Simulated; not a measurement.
# Ga2Hg: structure types compared, part 3 of 4

Which of 2 starting structures gives the lowest energy for Ga2Hg? Each is relaxed alike.

DFT PBE, scalar-relativistic, plane waves, PAW.

### Step 9. Full relaxation (candidate B)

input.yaml

```yaml
crystal:
  lattice:
    - [0.0, 3.9310272406, 3.9310272406]
    - [3.9310272406, 0.0, 3.9310272406]
    - [3.9310272406, 3.9310272406, 0.0]
  atoms:
    - { symbol: Ga, position: [0.625, 0.625, 0.625] }
    - { symbol: Ga, position: [0.125, 0.625, 0.625] }
    - { symbol: Ga, position: [0.625, 0.625, 0.125] }
    - { symbol: Ga, position: [0.625, 0.125, 0.625] }
    - { symbol: Hg, position: [0.0, 0.0, 0.0] }
    - { symbol: Hg, position: [0.25, 0.25, 0.25] }
basis:
  ecutwfc: 420
kpoints:
  mp_grid: { grid: [8, 8, 8] }
hamiltonian:
  xc: pbe
scf:
  occupations: { method: gaussian, width: 0.1 }
output:
  forces: true
  stress: true
  eigenvalues: true
relax:
  adjacent_minimum: "off"
  f_tol: 0.01
  max_steps: 80
  cell: { stress_tol: 0.05 }
```

On the command line:

```bash
dft run input.yaml --threads 1 --pin off --max-ram 2560MiB --backend cpu --events-out ev --progress --plain --runs-dir out
```

Output:

```text
Warning: RAYON_NUM_THREADS=1 ignored (pool sized by the plan → 1); use --threads N
[... 9 set-up lines as earlier in the session ...]
Crystal: 6 atoms, lattice volume = 121.492 Å³
Basis set: ecut = 420 eV, 2421 PW (Γ), exchange–correlation on 80×80×80 points (8 copies of the dense FFT grid, shifted against one another)
Bands: 56, of which v1, the nominal top of the filled ones, is band 46 counted from 1 (45 counted from 0)
Symmetry: 48 space group operations
Space group: Fd-3m (ITA 227), of the structure as read, at distance tolerance 5.0e-5 Å
k-points: 29 of 512
[... 8 set-up lines as earlier in the session ...]
SCF iter   1: F=—  HF=-42758.221432 eV  |F-HF|=—  |Δ(HF+E_count)|=         —  Δρ=1.94e-3  dr2=7.74e-3  ethr=1.77e-3  ⟨swp⟩=5.4  Hψ=5283  notcnv=0  defer=16
preconditioner: auto → Kerker (q_TF=auto, 2.605 Å⁻¹)  [metal: Δε(μ)=0.015 eV  Ē_g=14.377 eV  σ=0.100 eV  W_gap=0.09  n_scr=26 (ndim 8)  ℏωp=29.4 eV  f_vac=0.000  D(μ)=3.95/eV (n_scr^D=26)]
SCF iter   2: F=—  HF=-42758.221721 eV  |F-HF|=—  |Δ(HF+E_count)|=   2.89e-4  Δρ=1.02e-3  dr2=2.55e-3  ethr=8.41e-6  ⟨swp⟩=2.1  Hψ=2940  notcnv=0  defer=27
SCF iter   3: F=—  HF=-42758.221229 eV  |F-HF|=—  |Δ(HF+E_count)|=   4.92e-4  Δρ=4.57e-4  dr2=3.66e-4  ethr=2.77e-6  ⟨swp⟩=3.0  Hψ=2728  notcnv=0  defer=27
SCF iter   4: F=—  HF=-42758.221079 eV  |F-HF|=—  |Δ(HF+E_count)|=   1.50e-4  Δρ=1.89e-4  dr2=5.20e-5  ethr=3.98e-7  ⟨swp⟩=2.0  Hψ=2630  notcnv=0  defer=27
SCF iter   5: F=—  HF=-42758.221075 eV  |F-HF|=—  |Δ(HF+E_count)|=   4.67e-6  Δρ=4.30e-5  dr2=2.18e-6  ethr=5.65e-8  ⟨swp⟩=2.0  Hψ=2633  notcnv=0  defer=27
SCF iter   6: F=—  HF=-42758.221075 eV  |F-HF|=—  |Δ(HF+E_count)|=   2.37e-7  Δρ=1.36e-5  dr2=3.09e-7  ethr=2.37e-9  ⟨swp⟩=2.0  Hψ=2339  notcnv=0  defer=27
SCF iter   7: F=-42758.221074 eV  HF=-42758.221075 eV  |F-HF|=2.84e-9  |Δ(HF+E_count)|=  4.22e-10  Δρ=3.42e-6  dr2=1.99e-8  ethr=1.09e-10  ⟨swp⟩=8.4  Hψ=6333  notcnv=0
SCF 1 converged in 7 iterations: F = -42758.221074 eV  dr2 = 1.99e-8
relax step   1: F+E_penalty+E_count = -42758.22107450 eV  Δ(F+E_penalty+E_count) = +0.000e0 eV  max|allowed force component| = 2.891e-18 eV/Å  Δτ_max = 0.0000 Å  P = +4.128 GPa  Ω = 121.492 Å³  (7 SCF iters, dr2 threshold 1.00e-7 eV, accepted)
Crystal: 6 atoms, lattice volume = 131.563 Å³
Basis set: ecut = 420 eV, 2637 PW (Γ), exchange–correlation on 80×80×80 points (8 copies of the dense FFT grid, shifted against one another)
[... 2 set-up lines as earlier in the session ...]
iter 1 solved again at ethr=8.16e-5 eV; its pass at ethr=3.10e-3 eV (dr2=7.51e-2 eV) is discarded
SCF iter   1: F=—  HF=-42758.369692 eV  |F-HF|=—  |Δ(HF+E_count)|=         —  Δρ=4.46e-3  dr2=7.82e-2  ethr=8.16e-5  ⟨swp⟩=2.0  Hψ=8502  notcnv=0
preconditioner: auto → Kerker (q_TF=auto, 2.570 Å⁻¹)  [metal: Δε(μ)=0.024 eV  Ē_g=14.083 eV  σ=0.100 eV  W_gap=0.13  n_scr=26 (ndim 8)  ℏωp=28.2 eV  f_vac=0.000  D(μ)=4.29/eV (n_scr^D=26)]
SCF iter   2: F=—  HF=-42758.354947 eV  |F-HF|=—  |Δ(HF+E_count)|=   1.47e-2  Δρ=2.66e-3  dr2=3.43e-2  ethr=8.16e-5  ⟨swp⟩=1.0  Hψ=1624  notcnv=0
SCF iter   3: F=—  HF=-42758.345939 eV  |F-HF|=—  |Δ(HF+E_count)|=   9.01e-3  Δρ=1.23e-3  dr2=2.28e-3  ethr=3.73e-5  ⟨swp⟩=2.0  Hψ=2102  notcnv=0
SCF iter   4: F=—  HF=-42758.345674 eV  |F-HF|=—  |Δ(HF+E_count)|=   2.65e-4  Δρ=7.49e-4  dr2=9.52e-4  ethr=2.48e-6  ⟨swp⟩=2.0  Hψ=3168  notcnv=0
SCF iter   5: F=—  HF=-42758.345344 eV  |F-HF|=—  |Δ(HF+E_count)|=   3.30e-4  Δρ=2.26e-4  dr2=8.68e-5  ethr=1.03e-6  ⟨swp⟩=2.0  Hψ=2624  notcnv=0
SCF iter   6: F=—  HF=-42758.345332 eV  |F-HF|=—  |Δ(HF+E_count)|=   1.24e-5  Δρ=1.54e-4  dr2=3.86e-5  ethr=9.44e-8  ⟨swp⟩=2.0  Hψ=2808  notcnv=0
SCF iter   7: F=—  HF=-42758.345322 eV  |F-HF|=—  |Δ(HF+E_count)|=   9.47e-6  Δρ=3.08e-5  dr2=1.51e-6  ethr=4.19e-8  ⟨swp⟩=2.0  Hψ=1956  notcnv=0
SCF iter   8: F=-42758.345322 eV  HF=-42758.345322 eV  |F-HF|=3.67e-9  |Δ(HF+E_count)|=   1.10e-7  Δρ=6.52e-6  dr2=5.15e-8  ethr=6.52e-10  ⟨swp⟩=8.1  Hψ=7549  notcnv=0
SCF 2 converged in 8 iterations: F = -42758.345322 eV  dr2 = 5.15e-8
relax step   2: F+E_penalty+E_count = -42758.34532236 eV  Δ(F+E_penalty+E_count) = -1.242e-1 eV  max|allowed force component| = 2.525e-17 eV/Å  Δτ_max = 0.0000 Å  P = +0.247 GPa  Ω = 131.563 Å³  energy of the carried Pulay correction = -3.185e-3 eV  (8 SCF iters, dr2 threshold 6.00e-7 eV, accepted)
Crystal: 6 atoms, lattice volume = 132.263 Å³
iter 1 solved again at ethr=2.28e-7 eV; its pass at ethr=3.10e-3 eV (dr2=2.10e-4 eV) is discarded
SCF iter   1: F=—  HF=-42758.345826 eV  |F-HF|=—  |Δ(HF+E_count)|=         —  Δρ=2.80e-4  dr2=3.08e-4  ethr=2.28e-7  ⟨swp⟩=2.0  Hψ=6711  notcnv=0
preconditioner: auto → Kerker (q_TF=auto, 2.568 Å⁻¹)  [metal: Δε(μ)=0.034 eV  Ē_g=14.038 eV  σ=0.100 eV  W_gap=0.18  n_scr=26 (ndim 8)  ℏωp=28.1 eV  f_vac=0.000  D(μ)=4.33/eV (n_scr^D=26)]
SCF iter   2: F=—  HF=-42758.345785 eV  |F-HF|=—  |Δ(HF+E_count)|=   4.18e-5  Δρ=1.65e-4  dr2=1.33e-4  ethr=2.28e-7  ⟨swp⟩=1.1  Hψ=1627  notcnv=0
SCF iter   3: F=—  HF=-42758.345744 eV  |F-HF|=—  |Δ(HF+E_count)|=   4.06e-5  Δρ=7.73e-5  dr2=9.46e-6  ethr=1.44e-7  ⟨swp⟩=2.0  Hψ=2102  notcnv=0
SCF iter   4: F=—  HF=-42758.345744 eV  |F-HF|=—  |Δ(HF+E_count)|=   2.20e-7  Δρ=4.84e-5  dr2=3.01e-6  ethr=1.03e-8  ⟨swp⟩=2.0  Hψ=2907  notcnv=0
SCF iter   5: F=—  HF=-42758.345742 eV  |F-HF|=—  |Δ(HF+E_count)|=   2.41e-6  Δρ=1.92e-5  dr2=6.25e-7  ethr=3.27e-9  ⟨swp⟩=2.3  Hψ=2703  notcnv=0
SCF iter   6: F=—  HF=-42758.345742 eV  |F-HF|=—  |Δ(HF+E_count)|=   1.49e-8  Δρ=1.38e-5  dr2=3.02e-7  ethr=1.66e-10  ⟨swp⟩=6.3  Hψ=7159  notcnv=0
SCF iter   7: F=-42758.345741 eV  HF=-42758.345741 eV  |F-HF|=1.31e-8  |Δ(HF+E_count)|=   8.25e-8  Δρ=3.41e-6  dr2=1.98e-8  ethr=1.66e-10  ⟨swp⟩=4.0  Hψ=5748  notcnv=0
SCF 3 converged in 7 iterations: F = -42758.345741 eV  dr2 = 1.98e-8
relax step   3: F+E_penalty+E_count = -42758.34574141 eV  Δ(F+E_penalty+E_count) = -4.190e-4 eV  max|allowed force component| = 1.600e-17 eV/Å  Δτ_max = 0.0000 Å  P = +0.043 GPa  Ω = 132.263 Å³  energy of the carried Pulay correction = -3.396e-3 eV  (7 SCF iters, dr2 threshold 1.53e-7 eV, accepted)
[... 1 set-up line as earlier in the session ...]
iter 1 solved again at ethr=4.50e-8 eV; its pass at ethr=3.10e-3 eV (dr2=4.14e-5 eV) is discarded
SCF iter   1: F=—  HF=-42758.341639 eV  |F-HF|=—  |Δ(HF+E_count)|=         —  Δρ=9.31e-4  dr2=2.90e-5  ethr=4.50e-8  ⟨swp⟩=3.0  Hψ=9794  notcnv=0
preconditioner: auto → Kerker (q_TF=auto, 2.568 Å⁻¹)  [metal: Δε(μ)=0.034 eV  Ē_g=14.036 eV  σ=0.100 eV  W_gap=0.19  n_scr=26 (ndim 8)  ℏωp=28.1 eV  f_vac=0.000  D(μ)=4.33/eV (n_scr^D=26)]
SCF iter   2: F=—  HF=-42758.346877 eV  |F-HF|=—  |Δ(HF+E_count)|=   5.24e-3  Δρ=4.76e-4  dr2=9.58e-6  ethr=3.15e-8  ⟨swp⟩=2.0  Hψ=2626  notcnv=0
SCF iter   3: F=—  HF=-42758.348644 eV  |F-HF|=—  |Δ(HF+E_count)|=   1.77e-3  Δρ=6.51e-5  dr2=1.74e-7  ethr=1.04e-8  ⟨swp⟩=2.0  Hψ=2733  notcnv=0
SCF iter   4: F=—  HF=-42758.348671 eV  |F-HF|=—  |Δ(HF+E_count)|=   2.66e-5  Δρ=1.01e-5  dr2=3.79e-8  ethr=1.90e-10  ⟨swp⟩=2.0  Hψ=2734  notcnv=0
SCF iter   5: F=—  HF=-42758.348672 eV  |F-HF|=—  |Δ(HF+E_count)|=   4.97e-7  Δρ=1.46e-6  dr2=2.26e-9  ethr=4.12e-11  ⟨swp⟩=2.1  Hψ=2719  notcnv=0
SCF iter   6: F=—  HF=-42758.348672 eV  |F-HF|=—  |Δ(HF+E_count)|=   3.75e-9  Δρ=4.92e-7  dr2=2.23e-10  ethr=2.46e-12  ⟨swp⟩=2.0  Hψ=2732  notcnv=0
SCF iter   7: F=-42758.348672 eV  HF=-42758.348672 eV  |F-HF|=3.64e-11  |Δ(HF+E_count)|=  2.69e-10  Δρ=1.16e-7  dr2=1.66e-11  ethr=1.00e-12  ⟨swp⟩=4.0  Hψ=5737  notcnv=0
SCF 4 converged in 7 iterations: F = -42758.348672 eV  dr2 = 1.66e-11
relax step   4: F+E_penalty+E_count = -42758.34867164 eV  Δ(F+E_penalty+E_count) = -2.930e-3 eV  max|allowed force component| = 1.523e-17 eV/Å  Δτ_max = 0.0000 Å  P = +0.030 GPa  Ω = 132.263 Å³  stress off target by 3.03e-2 GPa  SCF on the basis re-selected at this cell (its energy is not comparable with the rows above)  (7 SCF iters)
basis re-selected at this cell: Δ(F+E_penalty+E_count) = -2.930e-3 eV, ΔP = -0.013 GPa vs the last step (what re-selecting the basis moved, of the pressure what is left beyond the Pulay correction that the steps carried, after the strain that the cell walked since its last selection, with what the two solves' SCF thresholds leave and, on support functions, any second-order correction that the steps lacked; it is no measure of the basis error at this ecutwfc). This SCF's stress stands 3.03e-2 GPa from its target on what of the cell is left free (relax.cell.stress_tol is 5.00e-2 GPa) and its largest allowed force component is 1.52e-17 eV/Å (relax.f_tol is 1.00e-2 eV/Å): within both
SCF converged after 7 iterations
Free energy (F): -42758.348672 eV
Harris-Foulkes:  -42758.348672 eV  (|F-HF|=3.64e-11)
Internal energy: -42758.327026 eV  (E = F + TS)
E sigma→0 (E₀):  -42758.337849 eV
Entropy (-TS):   -0.021646 eV (-3.608 meV/atom)
Fermi energy:    10.527769 eV
--- Per-component energies (eV) ---
  E_band       = -1033.103414
  E_kinetic    = 1664.845862
  E_local      = -12675.225504  (includes V_loc(G=0)·N_el)
  E_nonlocal   = 1831.582400
  E_hartree    = 5702.809650
  E_xc         = -718.113731
  E_vxc        = -756.334885  (∫ρ·V_xc dr)
  E_paw        = -27829.195356  (= ΣΔE_a)
  E_vpaw       = -2503.591928  (= ΣTr[D̂ρ^β])
  E_aug_tail   = 0.001373  (compensation charges beyond the density's cutoff)
  E_ewald      = -10735.031720
  E_smearing   = -0.021646  (= −TS)
  E_closure    = -0.000000  (closes the sum)
  Σ components = -42758.348672   (vs F -42758.348672, Δ=0.00e0)
--- Forces (eV/Å), atoms counted from 1 ---
  atom   1  Ga     0.00000000    -0.00000000     0.00000000
  atom   2  Ga     0.00000000    -0.00000000     0.00000000
  atom   3  Ga     0.00000000    -0.00000000     0.00000000
  atom   4  Ga     0.00000000    -0.00000000    -0.00000000
  atom   5  Hg     0.00000000    -0.00000000    -0.00000000
  atom   6  Hg     0.00000000     0.00000000     0.00000000
  max |Σ_I F_I| component: 2.89e-18 eV/Å
--- Stress (GPa, compression-positive) ---
        0.030258      -0.000000      -0.000000
       -0.000000       0.030258       0.000000
       -0.000000      -0.000000       0.030258
  P = ⅓ Tr σ = 0.0303 GPa (0.303 kbar)
--- Band table (eV; the first three rows and the last of 29) ---
  k-point 0: bands = ["-104.0493", "-104.0491", "-52.4925", "-52.4925", "-52.4925", "-52.4893", "-52.4893", "-52.4893", "-4.5605", "-4.4506", "-4.4506", "-4.4506", "-4.4400", "-4.4400", "-4.3399", "-4.3399", "-4.3399", "-4.2314", "-4.2314", "-4.2314", "-4.2162", "-4.2162", "-4.1659", "-4.1659", "-4.1659", "-4.0818", "-4.0818", "-4.0818", "0.5253", "3.7029", "3.7029", "3.7690", "3.7690", "3.7690", "4.0751", "4.0751", "4.0751", "4.2760", "4.2760", "6.7340", "7.5345", "7.5677", "7.5677", "7.5677", "9.0826", "9.0826", "9.0826", "9.9814", "11.7727", "11.7727", "12.5318", "12.5318", "12.5318", "18.5925", "18.5925", "18.5925"]
  k-point 1: bands = ["-104.0493", "-104.0491", "-52.4925", "-52.4925", "-52.4924", "-52.4894", "-52.4893", "-52.4893", "-4.5502", "-4.4478", "-4.4449", "-4.4449", "-4.4321", "-4.4321", "-4.3399", "-4.3364", "-4.3364", "-4.2344", "-4.2344", "-4.2315", "-4.2182", "-4.2182", "-4.1778", "-4.1667", "-4.1667", "-4.0942", "-4.0942", "-4.0818", "0.6295", "3.6656", "3.6656", "3.7552", "3.8156", "3.8156", "4.0126", "4.0675", "4.0675", "4.2786", "4.2786", "6.0790", "7.1290", "7.4753", "7.4753", "8.1162", "9.2646", "9.2646", "9.4085", "10.1280", "11.1856", "11.1856", "13.3400", "13.4198", "13.4198", "17.6402", "17.7368", "17.7368"]
  k-point 2: bands = ["-104.0492", "-104.0491", "-52.4926", "-52.4926", "-52.4923", "-52.4895", "-52.4892", "-52.4892", "-4.5247", "-4.4394", "-4.4394", "-4.4370", "-4.4001", "-4.4001", "-4.3400", "-4.3259", "-4.3259", "-4.2455", "-4.2455", "-4.2317", "-4.2217", "-4.2217", "-4.2108", "-4.1706", "-4.1706", "-4.1268", "-4.1268", "-4.0818", "0.9350", "3.6352", "3.6352", "3.6680", "3.8192", "3.8439", "3.8439", "4.0766", "4.0766", "4.2826", "4.2826", "5.1995", "6.6631", "7.3413", "7.3413", "8.8236", "9.0736", "9.3548", "9.3548", "11.0425", "11.0425", "11.7632", "14.7637", "14.7637", "14.9270", "15.8717", "16.1287", "16.1287"]
  k-point 28: bands = ["-104.0492", "-104.0492", "-52.4928", "-52.4928", "-52.4909", "-52.4909", "-52.4889", "-52.4889", "-4.4119", "-4.4119", "-4.3994", "-4.3994", "-4.3312", "-4.3312", "-4.3235", "-4.3235", "-4.2904", "-4.2904", "-4.2656", "-4.2656", "-4.2575", "-4.2575", "-4.2306", "-4.2306", "-4.1735", "-4.1735", "-4.1630", "-4.1630", "2.4532", "2.4532", "3.8501", "3.8501", "3.9054", "3.9054", "3.9182", "3.9182", "4.2737", "4.2737", "4.4177", "4.4177", "4.7953", "4.7953", "8.4676", "8.4676", "9.3871", "9.3871", "12.9551", "12.9551", "13.4864", "13.4864", "13.9093", "13.9093", "15.6558", "15.6558", "16.9729", "16.9729"]
--- Relaxed structure (3 steps of the walk, 3 accepted, 1 SCFs on fresh bases) ---
  F+E_penalty+E_count = -42758.34867164 eV   max|allowed force component| = 1.523e-17 eV/Å   (the final SCF, on the basis selected at the relaxed cell)
  cell:  # Å, volume = 132.2626 Å³
    - [4.0762976263164716e-34, 4.043918214304807, 4.043918214304807]
    - [4.043918214304807, 6.369215041119489e-34, 4.043918214304807]
    - [4.043918214304807, 4.043918214304807, -2.8024546180925747e-34]
  atoms:
    - { symbol: Ga, position: [0.6249999999999999, 0.6249999999999999, 0.6249999999999999] }
    - { symbol: Ga, position: [0.125, 0.6249999999999999, 0.6249999999999998] }
    - { symbol: Ga, position: [0.6249999999999999, 0.6249999999999999, 0.125] }
    - { symbol: Ga, position: [0.6249999999999999, 0.125, 0.6249999999999998] }
    - { symbol: Hg, position: [1.4471049542284674e-35, 3.4511363272193347e-35, -1.0021951043847856e-34] }
    - { symbol: Hg, position: [0.24999999999999997, 0.24999999999999997, 0.24999999999999997] }
```

Run time: 43 s. Hardware: 1 thread of Intel Xeon Platinum 8488C (Sapphire Rapids), shared host; peak memory 0.53 GiB.

Step by step:

```csv
step,energy from step 1 (eV/cell),largest force component (eV/Å),pressure (GPa),volume (Å³)
1,0.0000,0.0000,4.13,121.49
2,-0.1242,0.0000,0.25,131.56
3,-0.1247,0.0000,0.04,132.26
4,-0.1276,0.0000,0.03,132.26
```

Step 1 is the start. Step 4 repeats the geometry before it on a plane-wave basis chosen anew for that cell, so its energy need not be comparable with the rows above.

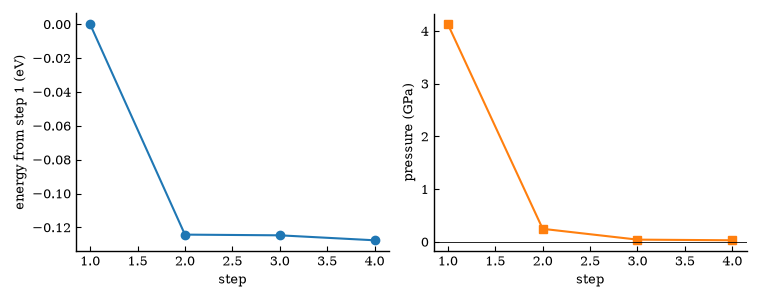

Energy and pressure along the relaxation.

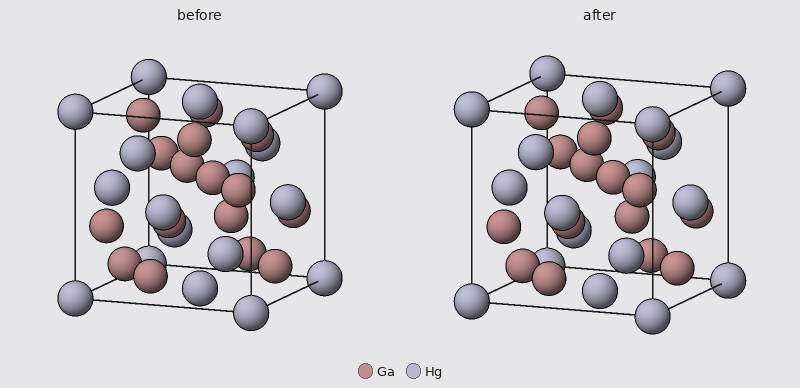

The structure before (left) and after (right) the relaxation, drawn at the same scale.

Lengths and angles in the start's conventional setting:

|  | before | after | change |
| --- | --- | --- | --- |
| a (Å) | 7.862 | 8.088 | +2.9 % |
| b (Å) | 7.862 | 8.088 | +2.9 % |
| c (Å) | 7.862 | 8.088 | +2.9 % |
| volume (Å³/atom) | 20.25 | 22.04 | +8.9 % |
| shortest distance (Å) | 2.780 | 2.859 | +2.9 % |
| space group (0.01 Å) | Fd-3m | Fd-3m | same |

The run keeps the 48 symmetry operations of the start, so it could not have lowered the symmetry.

### Step 10. The same system, input altered

input.yaml

```yaml
crystal:
  lattice:
    - [0.0, 4.0439182143, 4.0439182143]
    - [4.0439182143, 0.0, 4.0439182143]
    - [4.0439182143, 4.0439182143, 0.0]
  atoms:
    - { symbol: Ga, position: [0.625, 0.625, 0.625] }
    - { symbol: Ga, position: [0.125, 0.625, 0.625] }
    - { symbol: Ga, position: [0.625, 0.625, 0.125] }
    - { symbol: Ga, position: [0.625, 0.125, 0.625] }
    - { symbol: Hg, position: [0.0, 0.0, 0.0] }
    - { symbol: Hg, position: [0.25, 0.25, 0.25] }
basis:
  ecutwfc: 420
  ecutrho_ratio: 2
kpoints:
  mp_grid: { grid: [8, 8, 8] }
hamiltonian:
  xc: pbe
scf:
  occupations: { method: gaussian, width: 0.1 }
  max_iter: 100
output:
  forces: true
  eigenvalues: true
  stress: true
```

On the command line:

```bash
dft run input.yaml --threads 1 --pin off --max-ram 2560MiB --backend cpu --events-out ev --progress --plain --runs-dir out
```

Output, shortened:

```text
Warning: basis.ecutrho_ratio = 2 (ecutrho = 840 eV) is below the records' recommended 1680 eV
settings of this run that can trade accuracy for cost: basis.ecutrho_ratio < 4. Do not mix this run's numbers with those of runs without the same settings; the input reference describes each key
Warning: RAYON_NUM_THREADS=1 ignored (pool sized by the plan → 1); use --threads N
[...]
[... 2 set-up lines as earlier in the session ...]
[...]
  atom   5  Hg     0.00000000     0.00000000     0.00000000
  atom   6  Hg    -0.00000000     0.00000000    -0.00000000
[...]
--- Stress (GPa, compression-positive) ---
        0.474410       0.000000      -0.000000
        0.000000       0.474410      -0.000000
       -0.000000       0.000000       0.474410
  P = ⅓ Tr σ = 0.4744 GPa (4.744 kbar)
--- Band table (eV; the first three rows and the last of 29) ---
[...]
settings of this run that can trade accuracy for cost: basis.ecutrho_ratio < 4. Do not mix this run's numbers with those of runs without the same settings; the input reference describes each key
```

Run time: 15 s. Hardware: 1 thread of Intel Xeon Platinum 8488C (Sapphire Rapids), shared host; peak memory 0.52 GiB.

### Step 11. Checking the result

The run converged and reported no error, with warnings (cutoff below recommended). Its log warns: «basis.ecutrho_ratio = 2 (ecutrho = 840 eV) is below the records' recommended 1680 eV»

In the input, basis.ecutrho_ratio is 2. The grid or cutoff for the density and potential is too coarse for the wavefunction basis: a density holds Fourier components up to twice the waves' wavevector.

To undo it: delete basis.ecutrho_ratio (the default then holds).

```csv
run,ending,energy change,pressure (GPa),gap (eV),force (eV/Å),cycles,time
step 9,converged,0,0.0,0.00,0.00,-,43 s
altered,converged,-9.9 meV/atom,0.5,0.00,0.00,7,15 s
```

Changing the numerical grids moves the energy by -9.9 meV/atom, and the pressure goes from 0.0 to 0.5 GPa. The log warns that the cutoff is under what these potentials recommend, so the shift holds truncation error.

### Step 12. Relaxation repeated from the new cell (candidate B)

Changes to input.yaml since step 9:

```diff
@@ -2,5 +2,5 @@
   lattice:
-    - [0.0, 3.9310272406, 3.9310272406]
-    - [3.9310272406, 0.0, 3.9310272406]
-    - [3.9310272406, 3.9310272406, 0.0]
+    - [0.0, 4.0439182143, 4.0439182143]
+    - [4.0439182143, 0.0, 4.0439182143]
+    - [4.0439182143, 4.0439182143, 0.0]
   atoms:
```

On the command line:

```bash
dft run input.yaml --threads 1 --pin off --max-ram 2560MiB --backend cpu --events-out ev --progress --plain --runs-dir out
```

Output, shortened:

```text
Warning: RAYON_NUM_THREADS=1 ignored (pool sized by the plan → 1); use --threads N
[...]
[... 4 set-up lines as earlier in the session ...]
[...]
Crystal: 6 atoms, lattice volume = 132.263 Å³
[...]
  cell:  # Å, volume = 132.2626 Å³
    - [0.0, 4.0439182143, 4.0439182143]
    - [4.0439182143, 0.0, 4.0439182143]
    - [4.0439182143, 4.0439182143, 0.0]
  atoms:
    - { symbol: Ga, position: [0.625, 0.625, 0.625] }
    - { symbol: Ga, position: [0.125, 0.625, 0.625] }
    - { symbol: Ga, position: [0.625, 0.625, 0.125] }
    - { symbol: Ga, position: [0.625, 0.125, 0.625] }
    - { symbol: Hg, position: [0.0, 0.0, 0.0] }
    - { symbol: Hg, position: [0.25, 0.25, 0.25] }
```

It took 20 s on 1 thread of Intel Xeon Platinum 8488C (Sapphire Rapids), shared host; peak memory 0.53 GiB.

The steps of the relaxation:

```csv
step,energy from step 1 (eV/cell),largest force component (eV/Å),pressure (GPa),volume (Å³)
1,0.0000,0.0000,0.03,132.26
2,0.0000,0.0000,0.03,132.26
```

Step 1 is the start. Step 2 repeats the geometry before it on a plane-wave basis chosen anew for that cell, so its energy need not be comparable with the rows above.

Lengths and angles in the start's conventional setting:

|  | before | after | change |
| --- | --- | --- | --- |
| a (Å) | 8.088 | 8.088 | 0.0 % |
| b (Å) | 8.088 | 8.088 | 0.0 % |
| c (Å) | 8.088 | 8.088 | 0.0 % |
| volume (Å³/atom) | 22.04 | 22.04 | 0.0 % |
| shortest distance (Å) | 2.859 | 2.859 | 0.0 % |
| space group (0.01 Å) | Fd-3m | Fd-3m | same |

Forces and stress were held to the start's 48 operations: a distortion of lower symmetry was not tested.

(Part 3 of 4 ends here.)
